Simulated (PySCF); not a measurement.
**Si2H5O2 (SMILES O[SiH2]O[SiH2]) at UTPSSh/def2-SVP**

Aim: the vertical ionisation energy of Si2H5O2 at UTPSSh/def2-SVP, from 2 runs. Input form: a Python script.

The results are computed with PySCF 2.14.0.

## Step 1: The system as given

Si2H5O2 has 9 atoms, charge 0, and is taken as a doublet. As SMILES, `O[SiH2]O[SiH2]`. The shape is that of a PBE0-D4/def2-TZVP optimisation. This is one conformer, not always the lowest.

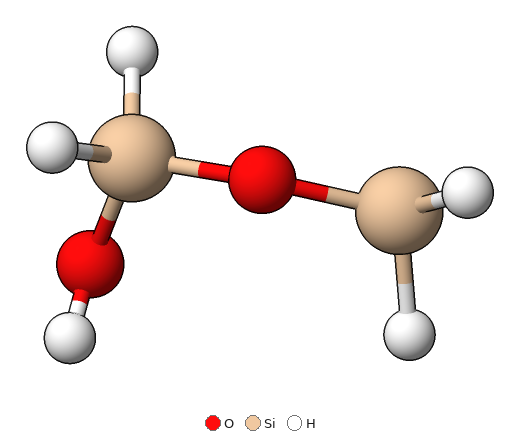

The structure, seen from a chosen angle (oxygen red, silicon light orange, hydrogen white).

## Step 2: A single-point energy at UTPSSh/def2-SVP

Input file run.py:

```python
from pyscf import gto, dft

molecule = gto.Mole()
molecule.atom = '''
O     -3.460655     1.115883     0.873620
Si    -0.605279     2.164303     0.298955
O      1.409169    -0.124155    -0.186705
Si     2.029755    -2.714214    -1.768217
H     -3.785310     0.330702     2.472140
H      0.391929     3.618070     2.476108
H     -0.845086     3.715202    -2.011424
H      4.713922    -3.403397    -1.270463
H      0.318797    -4.789511    -0.916328
'''
molecule.basis = 'def2-svp'
molecule.max_memory = 1860
molecule.verbose = 4
molecule.spin = 1
molecule.unit = 'bohr'
molecule.build()

ks = dft.UKS(molecule)
ks.xc = 'tpssh'
ks.grids.level = 4
ks.conv_tol = 1e-10
ks.kernel()
if not ks.converged:
    ks = ks.newton().run(ks.mo_coeff, ks.mo_occ)

energy = ks.e_tot
print(f'total energy: {energy:.8f} hartree')
```

Launch:

```
$ OMP_NUM_THREADS=1 python run.py
```

Output:

```text
PySCF version 2.14.0

[... 102 lines left out ...]
converged SCF energy = -732.239532950267  <S^2> = 0.75157243  2S+1 = 2.0015718
total energy: -732.23953295 hartree
```

Wall time 55 s (1 thread of Arm Neoverse V2, shared host); peak memory 0.49 GiB.

## Step 3: The singlet cation at the same level

Input file input.py:

```python
from pyscf import gto, dft

molecule = gto.M(
    atom=[
    ('O', (-1.831300, 0.590500, 0.462300)),
    ('Si', (-0.320300, 1.145300, 0.158200)),
    ('O', (0.745700, -0.065700, -0.098800)),
    ('Si', (1.074100, -1.436300, -0.935700)),
    ('H', (-2.003100, 0.175000, 1.308200)),
    ('H', (0.207400, 1.914600, 1.310300)),
    ('H', (-0.447200, 1.966000, -1.064400)),
    ('H', (2.494500, -1.801000, -0.672300)),
    ('H', (0.168700, -2.534500, -0.484900)),
],
    max_memory=1860,
    basis='def2-svp',
    verbose=4,
    spin=0,
    charge=1,
)

mf = dft.RKS(molecule, xc='tpssh')
mf.conv_tol = 1e-10
mf.grids.level = 4
mf.kernel()
if not mf.converged:
    mf = mf.newton().run(mf.mo_coeff, mf.mo_occ)

energy = mf.e_tot
print('E(%s) = %.9f' % ('TPSSH', energy))
```

Launch:

```
$ OMP_NUM_THREADS=1 python input.py
```

Output:

```text
PySCF version 2.14.0

[... 80 lines left out ...]
converged SCF energy = -731.93752949609
E(TPSSH) = -731.937529496
```

Run time: 29 s. Hardware: 1 thread of Arm Neoverse V2, shared host; peak memory 0.46 GiB.

## Step 4: Results

At UTPSSh/def2-SVP:

| quantity | value |
| --- | --- |
| doublet Si2H5O2: total energy | -732.23953 Eh |
| doublet Si2H5O2: dipole moment | 1.20 D |
| doublet Si2H5O2: HOMO energy (highest over α and β) | -5.42 eV |
| doublet Si2H5O2: LUMO energy (lowest over α and β) | -2.68 eV |
| doublet Si2H5O2: ⟨S²⟩ | 0.752 |
| singlet cation: total energy | -731.93753 Eh |
| singlet cation: HOMO energy | -12.57 eV |
| singlet cation: LUMO energy | -10.72 eV |
| singlet cation: HOMO–LUMO gap | 1.85 eV |
| vertical ionisation energy (to the singlet cation) | 8.218 eV |

**Reading.** The vertical ionisation energy comes to 8.22 eV (793 kJ/mol). Only the singlet of the ionised species was computed; a triplet could lie lower. Mulliken charges (doublet Si2H5O2) run from -0.54 on O3 to +0.78 on Si2.
